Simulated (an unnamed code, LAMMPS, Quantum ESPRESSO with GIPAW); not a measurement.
# Melt-quench, DFT and GIPAW on a model zirconosilicate glass, part 2 of 3

LAMMPS, the unnamed code and Quantum ESPRESSO with GIPAW; PBEsol.

So far: A classical quench; Relaxation by DFT.

## 2. Relaxation by DFT (continued)

Level of this step: DFT, PBEsol, plane waves, PAW, scalar-relativistic, relaxation; PAW set soft_1 (unnamed code).

Relaxation path:

```
step  energy less that of the first step (eV)  largest force component (eV/Å)  pressure (GPa)  volume (Å³)
   1                                   0.0000                          2.6552            1.87       551.78
   2                                  -1.6793                          1.7059            2.88       540.81
   3                                  -2.1998                          1.1469            0.50       547.00
   4                                  -2.4369                          0.5039            0.34       545.94
   5                                  -2.5335                          0.2960           -0.38       546.34
   6                                  -2.6092                          0.4479            0.04       545.82
   7                                  -2.6612                          0.2710            0.10       544.58
   8                                  -2.6920                          0.3347           -0.17       543.78
   9                                  -2.7110                          0.1593           -0.06       543.99
  10                                  -2.7220                          0.1289            0.20       545.51
  11                                  -2.7307                          0.0603           -0.16       545.80
  12                                  -2.7359                          0.0326            0.00       544.91
 13*                                  -2.7552                          0.0326            0.05       544.91
```

Relaxation steps marked * repeat the geometry before them on a plane-wave basis chosen anew for their cell, so energy and pressure can jump there.

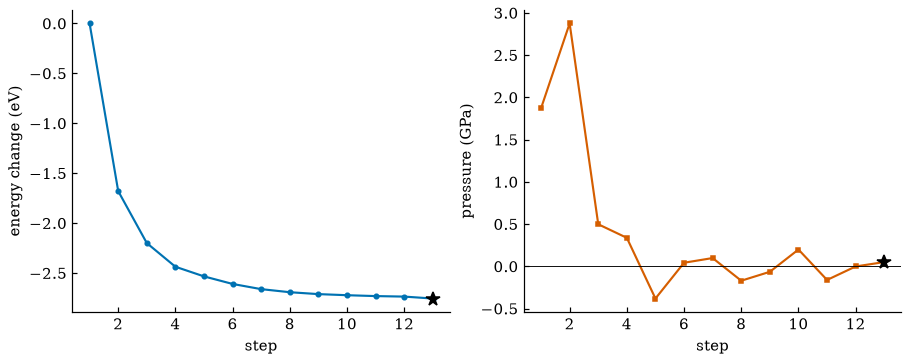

Energy and pressure along the relaxation. Stars mark steps on a basis chosen anew.

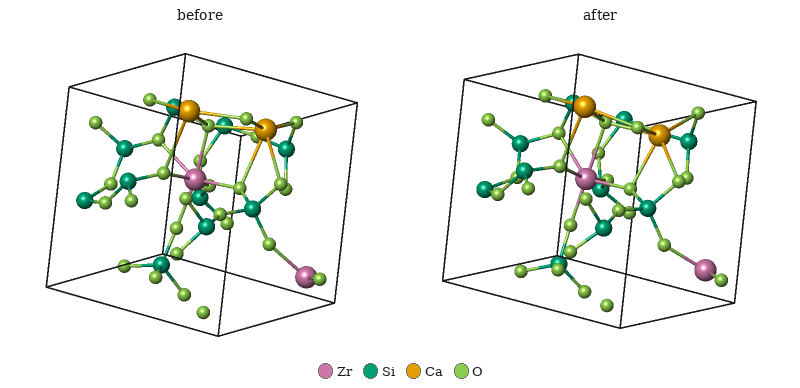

The structure before and after the relaxation, drawn at the same scale. Bonds to atoms that aren't drawn are left out.

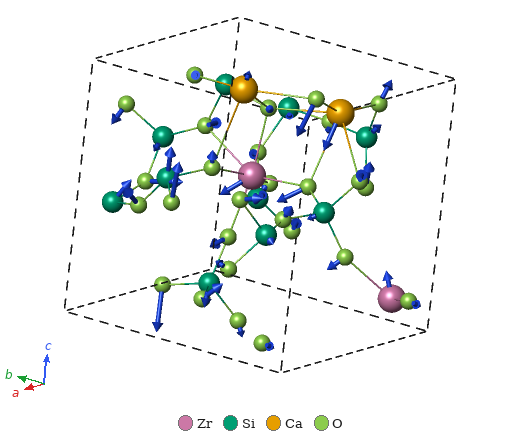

Displacements in the relaxation, exaggerated, measured against the changing cell; the longest in the cell stands for 0.48 Å. Bonds to atoms that aren't drawn are left out. Some periodic images of atoms are drawn too.

```
     cell as run  before  after  change
           a (Å)   8.202  7.866  -4.1 %
           b (Å)   8.202  8.351  +1.8 %
           c (Å)   8.202  8.318  +1.4 %
           α (°)   90.00  91.10  +1.2 %
           β (°)   90.00  86.74  -3.6 %
           γ (°)   90.00  87.65  -2.6 %
volume (Å³/atom)   13.79  13.62  -1.2 %
```

The atoms that moved most (Å, as changes of fractional coordinates times the final cell):

```
atom      dx      dy      dz  length
 O31  -0.310   0.162   0.328   0.480
 O33   0.062  -0.033  -0.472   0.477
 O34  -0.437  -0.159  -0.042   0.467
 O32   0.246   0.016  -0.344   0.423
Ca14   0.090   0.065  -0.329   0.348
 O39  -0.175   0.287   0.062   0.342
 O27   0.214   0.191  -0.159   0.328
 O15  -0.236   0.132   0.180   0.324
```

Final coordinates:

```xyz
40
Lattice="7.8607 0.1674 0.2312 0.1674 8.3485 -0.0823 0.2312 -0.0823 8.3147" Properties=species:S:1:pos:R:3 pbc="T T T"
Zr    1.8579    0.3370    1.5695
Zr    4.9730    4.3485    4.8414
Si    1.9652    3.2653    3.4052
Si    4.4130    0.1664    7.3127
Si    4.2112    7.7392    4.2086
Si    7.1569    7.5975    3.9751
Si    1.0085    5.8025    1.8115
Si    7.1554    1.5298    8.3333
Si    6.2855    4.3367    1.5781
Si    4.9740    5.3458    7.7051
Si    7.6617    5.8810    6.3544
Si    7.4707    2.0432    5.4129
Ca    2.3342    6.4749    6.8367
Ca    2.2427    2.9234    6.5198
O     4.0225    0.3151    5.7139
O     3.1045    0.7113    8.1250
O     6.0258    2.7052    5.3652
O     6.2765    5.0319    6.7684
O     4.0658    6.2113    4.7545
O     0.4104    7.1584    2.5729
O     6.3982    2.9304    0.8058
O     3.8472    4.4704    6.9481
O     5.7910    0.8315    7.7767
O     7.5583    0.5434    4.8201
O     2.0451    6.5591    0.8288
O     2.0470    2.2579    2.1581
O     3.2782    3.3393    4.3963
O     5.9133    4.2394    3.1297
O     8.0184    1.9924    6.9858
O     1.6628    4.7865    2.8962
O     3.0603    8.1941    3.1860
O     1.0717    4.7290    6.2082
O     7.6620    5.1740    1.2979
O     7.1053    6.1998    4.8076
O     7.9261    0.8554    1.0058
O     5.0202    5.1455    0.9367
O     0.8208    2.6936    4.4506
O     8.0560    7.2313    7.0716
O     5.6604    7.9227    3.4481
O     4.5990    6.9201    7.5540
```

## 3. Field gradients

Nuclei with spin above ½ feel the field gradient, which sets the width and offset of their lines. It is a ground-state property, so one SCF run gives it.

This step: DFT, PBEsol, plane waves, PAW, scalar-relativistic, field gradients; PAW set soft_1, on the relaxed atoms.

File input.yaml:

```yaml
crystal:
  lattice:
    - [7.86066942, 0.16738647, 0.23118411]
    - [0.16738647, 8.34847995, -0.08234282]
    - [0.23118411, -0.08234282, 8.31471486]
  atoms:
    - { symbol: Zr, position: [0.23017854, 0.03755268, 0.18273554] }
    - { symbol: Zr, position: [0.60490845, 0.51437411, 0.57054216] }
[... 32 atom lines left out ...]
    - { symbol: O, position: [1.00379542, 0.0832618, 0.0938785] }
    - { symbol: O, position: [0.62278365, 0.60485338, 0.1013302] }
    - { symbol: O, position: [0.08169614, 0.32629765, 0.53622461] }
    - { symbol: O, position: [0.98219529, 0.85469638, 0.83164348] }
    - { symbol: O, position: [0.68818897, 0.93919112, 0.40486606] }
    - { symbol: O, position: [0.54093799, 0.82695406, 0.90165401] }
  symmetry: { detect: false }
kpoints:
  mp_grid: { grid: [2, 2, 2] }
scf:
  occupations: { method: fixed }
hamiltonian:
  xc: pbesol
  pseudopotentials:
    kind: paw
    frozen_core: stored
    paw: { folder: soft_1 }
    xc_functional: pbe
output:
  forces: true
  stress: true
  efg: { quadrupole_moments_barn: { Zr: -0.176, Ca: -0.0408, O: -0.02558 } }
  write_density: true
  write_potential: true
  elf: true
  volumetric_format: npy
```

The run is started by

```
> dft run input.yaml --threads 4 --pin off --max-ram 14336MiB --backend cpu --events-out ev --progress --plain --runs-dir out
```

Numbers of over 12 decimals in the logs are rounded to 6 here.

The program printed:

```text
[... set-up, SCF cycles and energies left out ...]
--- PAW observables at the nuclei: V_zz in 10²¹ V/m², potentials from the cell's mean, atoms counted from 1 ---
  atom   1  Zr V_zz =   +16.148307   η = 0.4223   by run symmetry: not_imposed   C_q = -68.7217 MHz
            electrostatic potential = -5918.147883 V   contact ρ = none
  atom   2  Zr V_zz =   -14.833548   η = 0.6126   by run symmetry: not_imposed   C_q = +63.1266 MHz
            electrostatic potential = -5918.195638 V   contact ρ = none
  atom   3  Si V_zz =    -2.460951   η = 0.7804   by run symmetry: not_imposed
            electrostatic potential = -1355.620234 V   contact ρ = none
  atom   4  Si V_zz =    +1.883967   η = 0.6515   by run symmetry: not_imposed
            electrostatic potential = -1355.185302 V   contact ρ = none
  atom   5  Si V_zz =    -2.771534   η = 0.9125   by run symmetry: not_imposed
            electrostatic potential = -1355.811921 V   contact ρ = none
  atom   6  Si V_zz =    +1.949676   η = 0.4235   by run symmetry: not_imposed
            electrostatic potential = -1355.513701 V   contact ρ = none
  atom   7  Si V_zz =    -3.000510   η = 0.5629   by run symmetry: not_imposed
            electrostatic potential = -1355.606488 V   contact ρ = none
  atom   8  Si V_zz =    -2.894451   η = 0.3828   by run symmetry: not_imposed
            electrostatic potential = -1355.408158 V   contact ρ = none
  atom   9  Si V_zz =    -1.665641   η = 0.2055   by run symmetry: not_imposed
            electrostatic potential = -1355.791240 V   contact ρ = none
  atom  10  Si V_zz =    -2.925641   η = 0.5767   by run symmetry: not_imposed
            electrostatic potential = -1355.765931 V   contact ρ = none
  atom  11  Si V_zz =    +4.179950   η = 0.6685   by run symmetry: not_imposed
            electrostatic potential = -1356.948347 V   contact ρ = none
  atom  12  Si V_zz =    -2.867809   η = 0.3672   by run symmetry: not_imposed
            electrostatic potential = -1355.604585 V   contact ρ = none
  atom  13  Ca V_zz =    -5.036130   η = 0.8386   by run symmetry: not_imposed   C_q = +4.9683 MHz
            electrostatic potential = -2213.340996 V   contact ρ = none
  atom  14  Ca V_zz =    +3.841088   η = 0.7133   by run symmetry: not_imposed   C_q = -3.7894 MHz
            electrostatic potential = -2212.490258 V   contact ρ = none
  atom  15  O  V_zz =    +9.538250   η = 0.1766   by run symmetry: not_imposed   C_q = -5.8996 MHz
            electrostatic potential = -619.081737 V   contact ρ = none
  atom  16  O  V_zz =    +5.280738   η = 0.4073   by run symmetry: not_imposed   C_q = -3.2663 MHz
            electrostatic potential = -619.473175 V   contact ρ = none
  atom  17  O  V_zz =    +5.899876   η = 0.3931   by run symmetry: not_imposed   C_q = -3.6492 MHz
            electrostatic potential = -620.313387 V   contact ρ = none
  atom  18  O  V_zz =    +6.645399   η = 0.8969   by run symmetry: not_imposed   C_q = -4.1103 MHz
            electrostatic potential = -619.062525 V   contact ρ = none
  atom  19  O  V_zz =    +5.038367   η = 0.3827   by run symmetry: not_imposed   C_q = -3.1163 MHz
            electrostatic potential = -620.148421 V   contact ρ = none
  atom  20  O  V_zz =    +7.789651   η = 0.9040   by run symmetry: not_imposed   C_q = -4.8181 MHz
            electrostatic potential = -619.042555 V   contact ρ = none
  atom  21  O  V_zz =   +10.310358   η = 0.0732   by run symmetry: not_imposed   C_q = -6.3772 MHz
            electrostatic potential = -619.613681 V   contact ρ = none
  atom  22  O  V_zz =    +4.504961   η = 0.4913   by run symmetry: not_imposed   C_q = -2.7864 MHz
            electrostatic potential = -619.832198 V   contact ρ = none
  atom  23  O  V_zz =   +11.171399   η = 0.1365   by run symmetry: not_imposed   C_q = -6.9098 MHz
            electrostatic potential = -619.196116 V   contact ρ = none
  atom  24  O  V_zz =    +9.791913   η = 0.0047   by run symmetry: not_imposed   C_q = -6.0565 MHz
            electrostatic potential = -619.398581 V   contact ρ = none
  atom  25  O  V_zz =    +5.457035   η = 0.5693   by run symmetry: not_imposed   C_q = -3.3753 MHz
[...]
atom  26  O  V_zz =    +5.698833   η = 0.2727   by run symmetry: not_imposed   C_q = -3.5249 MHz
[...]
atom  27  O  V_zz =    +6.142554   η = 0.4162   by run symmetry: not_imposed   C_q = -3.7993 MHz
[...]
atom  28  O  V_zz =    +5.754841   η = 0.1810   by run symmetry: not_imposed   C_q = -3.5595 MHz
[...]
atom  29  O  V_zz =    +7.985813   η = 0.7485   by run symmetry: not_imposed   C_q = -4.9394 MHz
[...]
atom  30  O  V_zz =   +10.184349   η = 0.0467   by run symmetry: not_imposed   C_q = -6.2992 MHz
[...]
atom  31  O  V_zz =    +6.764327   η = 0.1479   by run symmetry: not_imposed   C_q = -4.1839 MHz
[...]
atom  32  O  V_zz =    +4.999801   η = 0.3836   by run symmetry: not_imposed   C_q = -3.0925 MHz
[...]
atom  33  O  V_zz =    +9.459495   η = 0.2788   by run symmetry: not_imposed   C_q = -5.8509 MHz
            electrostatic potential = -619.407437 V   contact ρ = none
  atom  34  O  V_zz =    +7.369492   η = 0.6379   by run symmetry: not_imposed   C_q = -4.5582 MHz
            electrostatic potential = -619.491457 V   contact ρ = none
  atom  35  O  V_zz =    +6.774866   η = 0.1186   by run symmetry: not_imposed   C_q = -4.1904 MHz
            electrostatic potential = -620.308744 V   contact ρ = none
  atom  36  O  V_zz =    +7.636062   η = 0.4503   by run symmetry: not_imposed   C_q = -4.7231 MHz
            electrostatic potential = -619.544367 V   contact ρ = none
  atom  37  O  V_zz =   +10.171905   η = 0.3632   by run symmetry: not_imposed   C_q = -6.2915 MHz
            electrostatic potential = -619.258414 V   contact ρ = none
  atom  38  O  V_zz =    +4.098261   η = 0.7824   by run symmetry: not_imposed   C_q = -2.5349 MHz
            electrostatic potential = -621.716345 V   contact ρ = none
  atom  39  O  V_zz =    +8.695565   η = 0.4244   by run symmetry: not_imposed   C_q = -5.3784 MHz
            electrostatic potential = -619.516745 V   contact ρ = none
  atom  40  O  V_zz =    +9.858811   η = 0.2538   by run symmetry: not_imposed   C_q = -6.0979 MHz
            electrostatic potential = -619.047183 V   contact ρ = none
--- Band table (eV; the first three rows and the last of 8) ---
[...]
```

Wall time 31 s (4 threads of Arm Neoverse V1, shared host); peak memory 2.1 GiB; 2 min of CPU time.

The largest coupling is 68.7 MHz, on Zr1 (Zr[6]).

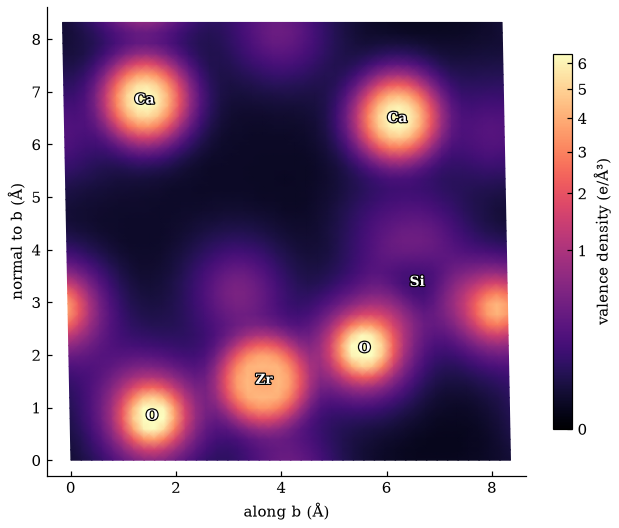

Valence density in the bc plane at fractional x = 0.241, with atoms of Zr and Si and Ca and O within 0.2 Å of it. It is the smooth field of the valence electrons, not physical close to the nuclei. The map starts off the cell's origin, so that atoms lie inside it. The colour scale is stretched toward low values.

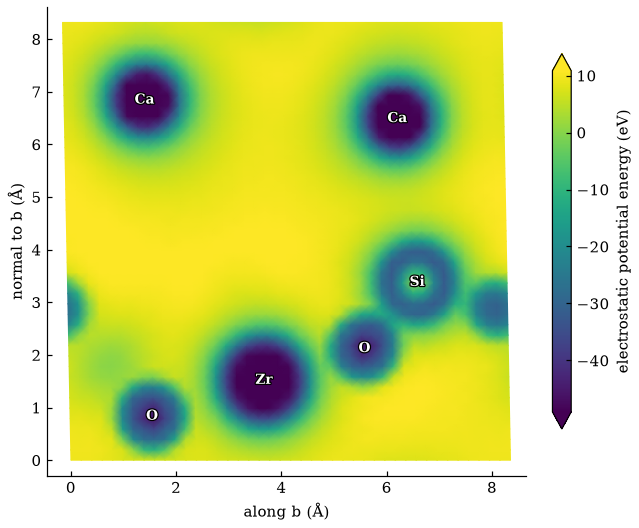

Electrostatic potential energy in the bc plane at fractional x = 0.241, with atoms of Zr and Si and Ca and O within 0.2 Å of it. With pseudopotentials it is smooth inside the atoms' cores, unlike the true potential. The map starts off the cell's origin, so that atoms lie inside it.

## 4. The SCF step for GIPAW

gipaw.x reads the ground state of pw.x, so the SCF is repeated there with files that carry the core reconstruction and a tight threshold. One k-point at (¼, ¼, ¼) stands for the zone, which converges faster than Γ at the same cost.

A patched development version of Quantum ESPRESSO. The PAW files were made with ld1.x from the pslibrary 1.0.0 recipes, with GIPAW reconstruction switched on.

File scf.in:

```
&control
  calculation = 'scf'
  prefix = 'x'
  outdir = './tmp/'
  pseudo_dir = './'
/
&system
  ibrav = 0
  nat = 40
  ntyp = 4
  ecutwfc = 50
  ecutrho = 330
  nbnd = 120
  nosym = .true.
/
&electrons
  conv_thr = 1.0d-09
  mixing_beta = 0.7
  electron_maxstep = 100
/
ATOMIC_SPECIES
  Zr 91.224 Zr.pbesol-spn-kjpaw_psl.1.0.0-gipaw.UPF
  Si 28.085 Si.pbesol-n-kjpaw_psl.1.0.0-gipaw.UPF
  Ca 40.078 Ca.pbesol-spn-kjpaw_psl.1.0.0-gipaw.UPF
  O 15.999 O.pbesol-n-kjpaw_psl.1.0.0-gipaw.UPF
CELL_PARAMETERS angstrom
  7.86066942 0.16738647 0.23118411
  0.16738647 8.34847995 -0.08234282
  0.23118411 -0.08234282 8.31471486
ATOMIC_POSITIONS crystal
  Zr 0.23017854 0.03755268 0.18273554
  Zr 0.60490845 0.51437411 0.57054216
  Si 0.22971980 0.39053846 0.40701929
  Si 0.53559519 0.01772115 0.86477214
  Si 0.50135446 0.92191104 0.50135428
  Si 0.87776444 0.89700452 0.46255859
  Si 0.10697638 0.69508486 0.22177092
  Si 0.87773294 0.17530358 0.97957044
  Si 0.78376266 0.50544877 0.17301465
  Si 0.59224238 0.63750330 0.91652983
  Si 0.93801774 0.69297603 0.74501796
  Si 0.92699229 0.23233737 0.62752877
  Ca 0.25617394 0.77856148 0.82282807
  Ca 0.25483321 0.35276406 0.78054155
  O 0.49117241 0.03453646 0.67388589
  O 0.36461748 0.08743644 0.96791383
  O 0.74139854 0.31535693 0.62777830
  O 0.76230125 0.59532121 0.79872178
  O 0.48483843 0.73986771 0.56566628
  O 0.02456272 0.86008216 0.31727114
  O 0.80450991 0.33564669 0.07787361
  O 0.45368549 0.53455160 0.82831582
  O 0.70773384 0.09445482 0.91654590
  O 0.94414000 0.05162573 0.55396365
  O 0.24055355 0.78183167 0.10073475
  O 0.24718873 0.26801727 0.25533459
  O 0.39323139 0.39725279 0.52173809
  O 0.73106801 0.49671117 0.36099472
  O 0.99126793 0.22681113 0.81485814
  O 0.18907992 0.57298347 0.34873873
  O 0.35722430 0.97811780 0.38292662
  O 0.10211686 0.57179915 0.74947726
  O 0.95792077 0.60188810 0.13541999
  O 0.87183760 0.73067591 0.56119689
  O 1.00379542 0.08326180 0.09387850
  O 0.62278365 0.60485338 0.10133020
  O 0.08169614 0.32629765 0.53622461
  O 0.98219529 0.85469638 0.83164348
  O 0.68818897 0.93919112 0.40486606
  O 0.54093799 0.82695406 0.90165401
K_POINTS crystal
  1
  0.25 0.25 0.25 1
```

The run is started by

```
> mpirun -np 4 pw.x -in scf.in > scf.out
```

The program printed:

```text
bravais-lattice index     =            0
     lattice parameter (alat)  =      14.8643  a.u.
     unit-cell volume          =    3677.2441 (a.u.)^3
     number of atoms/cell      =           40
     number of atomic types    =            4
     number of electrons       =       240.00
     number of Kohn-Sham states=          120
     kinetic-energy cutoff     =      50.0000  Ry
     charge density cutoff     =     330.0000  Ry
     scf convergence threshold =      1.0E-09
     mixing beta               =       0.7000
     number of iterations used =            8  plain     mixing
     Exchange-correlation= SLA-PW-PSX-PSC
                           (   1   4  10   8   0   0   0)
[...]
Zr               12.00    91.22400     Zr( 1.00)
     Si                4.00    28.08500     Si( 1.00)
     Ca               10.00    40.07800     Ca( 1.00)
     O                 6.00    15.99900     O ( 1.00)

     No symmetry found
[...]
number of k points=     1
[...]
Dense  grid:   372241 G-vectors     FFT dimensions: (  90,  96,  96)

     Smooth grid:   175705 G-vectors     FFT dimensions: (  72,  72,  72)

     Check: negative core charge=   -0.000003

     Initial potential from superposition of free atoms

     starting charge     239.9814, renormalised to     240.0000
     Starting wfcs are  186 randomized atomic wfcs

     Self-consistent Calculation

     iteration #  1     ecut=    50.00 Ry     beta= 0.70
     Davidson diagonalization with overlap
     ethr =  1.00E-02,  avg # of iterations =  2.0

     total energy              =   -2392.16944193 Ry
     estimated scf accuracy    <      13.06991774 Ry

     iteration #  2     ecut=    50.00 Ry     beta= 0.70
     Davidson diagonalization with overlap
     ethr =  5.45E-03,  avg # of iterations =  7.0

     total energy              =   -2399.76969016 Ry
     estimated scf accuracy    <       6.93824485 Ry

     iteration #  3     ecut=    50.00 Ry     beta= 0.70
     Davidson diagonalization with overlap
     ethr =  2.89E-03,  avg # of iterations =  4.0

     total energy              =   -2399.74340751 Ry
     estimated scf accuracy    <       1.62608301 Ry

     iteration #  4     ecut=    50.00 Ry     beta= 0.70
     Davidson diagonalization with overlap
     ethr =  6.78E-04,  avg # of iterations =  6.0

     total energy              =   -2400.93881587 Ry
     estimated scf accuracy    <       0.29011984 Ry

     iteration #  5     ecut=    50.00 Ry     beta= 0.70
     Davidson diagonalization with overlap
     ethr =  1.21E-04,  avg # of iterations =  6.0

     total energy              =   -2401.03275425 Ry
     estimated scf accuracy    <       0.04204518 Ry

     iteration #  6     ecut=    50.00 Ry     beta= 0.70
     Davidson diagonalization with overlap
     ethr =  1.75E-05,  avg # of iterations = 12.0

     total energy              =   -2401.03166205 Ry
     estimated scf accuracy    <       0.38610644 Ry

[...]
total energy              =   -2401.06315040 Ry
[...]
iteration # 23     ecut=    50.00 Ry     beta= 0.70
     Davidson diagonalization with overlap
     ethr =  5.55E-12,  avg # of iterations =  8.0

     total energy              =   -2401.06315041 Ry
     estimated scf accuracy    <          5.4E-09 Ry

     iteration # 24     ecut=    50.00 Ry     beta= 0.70
     Davidson diagonalization with overlap
     ethr =  2.25E-12,  avg # of iterations = 10.0

     total energy              =   -2401.06315041 Ry
     estimated scf accuracy    <       0.00000001 Ry

     iteration # 25     ecut=    50.00 Ry     beta= 0.70
     Davidson diagonalization with overlap
     ethr =  2.25E-12,  avg # of iterations =  4.0

     End of self-consistent calculation
     [one-electron energies left out]

!    total energy              =   -2401.06315041 Ry
     total all-electron energy =    -26800.805553 Ry
     estimated scf accuracy    <          4.8E-10 Ry

     The total energy is the sum of the following terms:
     one-electron contribution =    -654.62614740 Ry
     hartree contribution      =     454.63270305 Ry
     xc contribution           =    -316.24485855 Ry
     ewald contribution        =    -771.98686564 Ry
     one-center paw contrib.   =   -1112.83798186 Ry

     convergence has been achieved in  25 iterations
[...]
JOB DONE.
```

(Part 2 of 3 ends here.)

[Banner, clock, file and message-heading lines were taken out of the pw.x and gipaw.x logs.]

[Logs are printed without paths, hosts, clocks, repeated set-up lines and the standing remarks that a program may print on its own settings, such as how far it seeks lower states.]

[Hosts, paths, dates, database ids (printed as entryN), source tags and the programs' standing remarks are cut or masked in the printed files.]

[Where a shifted k mesh is named, it is that of the shielding runs; field gradients and relaxations by the unnamed code can have run on the unshifted mesh.]

[This study's Quantum ESPRESSO runs used a patched development version (8.0dev).]
